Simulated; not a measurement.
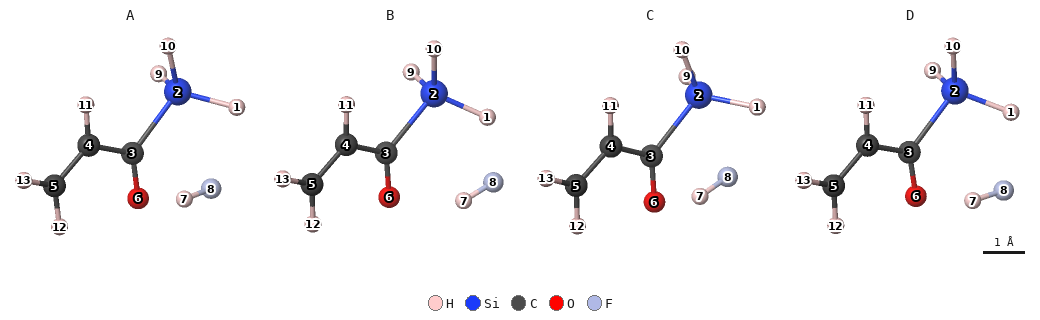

4 geometries from one relaxation of C3H7FOSi, in shuffled order. A ball-and-stick model, seen from a free direction.

The run was meant to prepare an end point of a later path (reaction) calculation, from a guessed geometry; whether the relaxed structure still is that end point isn't judged here.

Computed with RKS PBE/6-31G*. Set-up: no spin polarisation; force threshold 0.03 eV/Å; at most 50 steps.

> Order the frames from highest to lowest energy.

B, D, A, C. They are steps 0, 2, 4, 11, at +32.7 kJ/mol, +10.7 kJ/mol, +4.33 kJ/mol relative to the last. F8 moves most after the best rigid fit: 0.65 Å. Largest moves by element: F 0.65 Å, H 0.63 Å, O 0.17 Å, C 0.16 Å, Si 0.12 Å. Near-neighbour distances that change, for instance: H7–F8 0.925 → 0.981 Å, H1–Si2 1.448 → 1.492 Å, Si2–C3 1.954 → 1.967 Å, C3–O6 1.242 → 1.250 Å. Bond angles that change, for instance: C3–Si2–H10 110.6° → 103.5°, H1–Si2–H10 113.6° → 107.3°, C3–Si2–H9 106.3° → 111.7°. After 11 geometry steps the energy has fallen by 32.7 kJ/mol. Largest force component: 1.5 eV/Å at the start, 0.022 eV/Å at the end. Cost: 17 s on 2 threads of Intel(R) Xeon(R) 6975P-C (Granite Rapids), on a shared host, peak memory 0.17 GiB.
